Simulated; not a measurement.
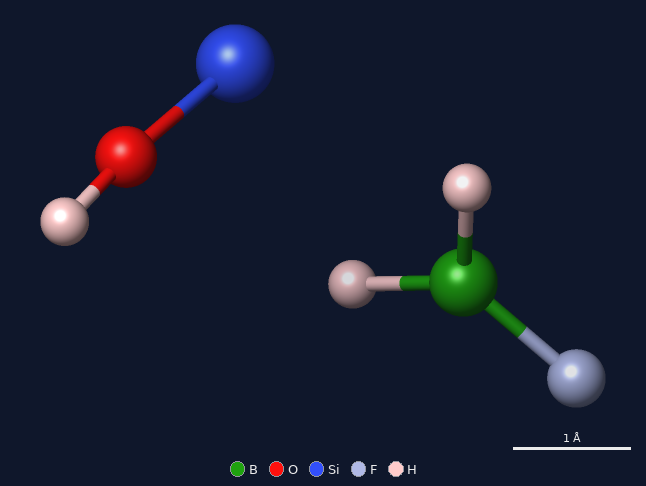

The picture comes from a calculation with the program.

The picture shows a molecular structure as a ball-and-stick model. Every bond is drawn as one stick, whatever its order.

State: charge +1, singlet.

Identify the structure.

The species is BFH3OSi(+). Judged by distances it falls into 2 fragments: BFH2, HOSi. The point group is Cs. Coordination: 1 B trigonal planar; 1 O linear.

Cost: the PBE0-D4/def2-TZVP run behind this (7 atoms in its input) took 19 s on 2 threads of Arm Neoverse V2. The host was shared, and the program was a development build.
